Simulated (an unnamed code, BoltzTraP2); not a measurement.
System: GeF2 (invented, rutile type), space group P4_2/mnm.

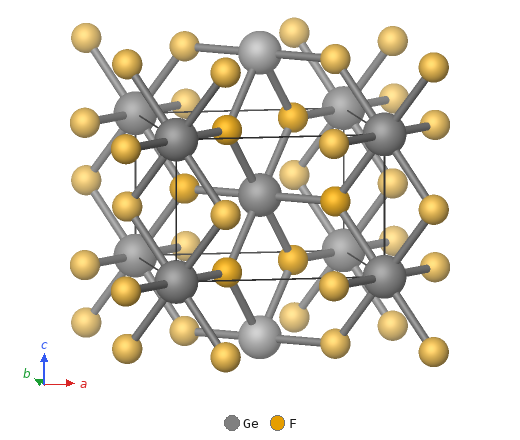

The structure (germanium grey, fluorine orange). Some periodic images of atoms are drawn too.

```xyz
6
Lattice="5.1634 0.0000 0.0000 0.0000 5.1634 0.0000 0.0000 0.0000 3.4927" Properties=species:S:1:pos:R:3 pbc="T T T"
Ge    0.0000    0.0000    0.0000
Ge    2.5817    2.5817    1.7464
F     1.5617    1.5617    0.0000
F     3.6016    3.6016    0.0000
F     4.1434    1.0200    1.7464
F     1.0200    4.1434    1.7464
```

Method: DFT PBEsol, scalar-relativistic, plane waves, PAW (unnamed code). Run with cutoff 420 eV, 6×6×8 k-mesh, Gaussian occupations, smearing width 0.01 eV, band mesh 10×10×14. Semilocal functionals usually give gaps that are too small, and light masses that are too light along with them. Spin–orbit coupling is left out, which can shift and split bands of the heavier elements. The structure was built on a prototype and is not known to exist; its stability against other structures was not tested.

Q: What does the calculation give for the electronic bands?

The 56 valence electrons fill 28 bands exactly, which allows a gap. The path shows an indirect gap of 2.78 eV (valence top between Γ and Z, conduction bottom at Γ). The least direct gap is 2.88 eV.

Electronic bands along the path, in eV, zero at the Fermi level of the run; v1 is the highest filled band, c1 the lowest empty one:

| point | v4 | v3 | v2 | v1 | c1 | c2 | c3 | c4 |
| --- | --- | --- | --- | --- | --- | --- | --- | --- |
| Γ | -4.92 | -4.92 | -4.62 | -1.49 | 1.39 | 1.39 | 4.18 | 4.80 |
| X | -4.87 | -4.87 | -3.17 | -3.17 | 2.00 | 2.00 | 3.90 | 3.90 |
| M | -5.04 | -5.04 | -2.94 | -2.94 | 1.62 | 1.62 | 4.46 | 4.46 |
| Γ | -4.92 | -4.92 | -4.62 | -1.49 | 1.39 | 1.39 | 4.18 | 4.80 |
| Z | -5.16 | -5.16 | -2.08 | -2.08 | 3.06 | 3.06 | 4.09 | 4.09 |
| R | -5.02 | -5.02 | -1.96 | -1.96 | 1.84 | 1.84 | 4.09 | 4.09 |
| A | -4.97 | -4.97 | -2.69 | -2.69 | 3.37 | 3.37 | 3.64 | 3.64 |
| Z | -5.16 | -5.16 | -2.08 | -2.08 | 3.06 | 3.06 | 4.09 | 4.09 |
| jump to X | -4.87 | -4.87 | -3.17 | -3.17 | 2.00 | 2.00 | 3.90 | 3.90 |
| R | -5.02 | -5.02 | -1.96 | -1.96 | 1.84 | 1.84 | 4.09 | 4.09 |
| jump to M | -5.04 | -5.04 | -2.94 | -2.94 | 1.62 | 1.62 | 4.46 | 4.46 |
| A | -4.97 | -4.97 | -2.69 | -2.69 | 3.37 | 3.37 | 3.64 | 3.64 |

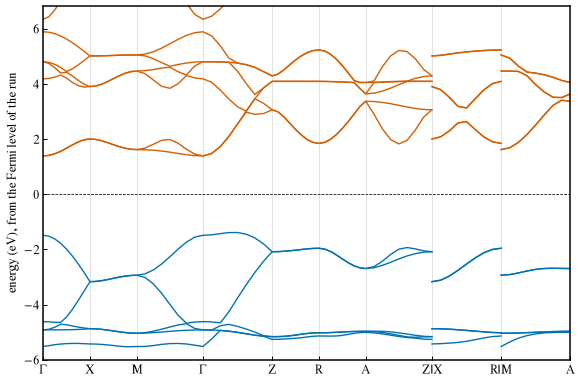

Electronic bands along the path; lines of filled and empty bands in two colours.

Wall times in the study that this comes from, which may hold more runs than are used here (GeF2, 6 atoms), all on 4 threads of Intel Xeon 6975P-C (Granite Rapids), shared host:

| program | run | level | k-mesh | cutoff | dense mesh | runs | wall time |
| --- | --- | --- | --- | --- | --- | --- | --- |
| unnamed code | SCF | PBEsol | 4×4×6 | 420 eV | – | 2 | 0.53 to 1.5 s each |
| unnamed code | cell relaxation | PBEsol | 4×4×6 | 420 eV | – | 1 | 5.8 s |
| unnamed code | cell relaxation | PBEsol | 6×6×8 | 420 eV | – | 3 | 3.1 to 5 s each |
| unnamed code | SCF, dense-mesh levels and bands, from a saved state | PBEsol | 6×6×8 | 420 eV | 10×10×14 | 1 | 3.8 s |
| unnamed code | SCF and states at listed k-points, from a saved state | PBEsol | 6×6×8 | 420 eV | – | 3 | 1.4 to 3.1 s each |
| BoltzTraP2 | BoltzTraP2 interpolation and integration | PBEsol | – | – | 10×10×14 | 1 | 2.6 s |
| unnamed code | relaxation of atoms and states at listed k-points | PBEsol | 4×4×6 | 420 eV | – | 6 | 1.7 to 2 s each |
| unnamed code | DFPT phonons | PBEsol | 6×6×8 | 420 eV | – | 1 | 50 s |
| unnamed code | SCF | RPBE | 6×6×8 | 420 eV | – | 1 | 1.3 s |
| unnamed code | SCF, dense-mesh levels and bands, from a saved state | RPBE | 6×6×8 | 420 eV | 10×10×14 | 1 | 3.9 s |
| unnamed code | SCF and states at listed k-points, from a saved state | RPBE | 6×6×8 | 420 eV | – | 3 | 1.5 to 3.3 s each |
| BoltzTraP2 | BoltzTraP2 interpolation and integration | RPBE | – | – | 10×10×14 | 1 | 2.9 s |

[Launcher and loader lines and one remark on files are left out of these logs.]

[Logs are printed without paths, hosts, clocks, repeated set-up lines and the standing remarks that a program may print on its own settings, such as how far it seeks lower states.]

[Hosts, paths, dates, database ids (printed as entryN), source tags and the programs' standing remarks are cut or masked in the printed files.]
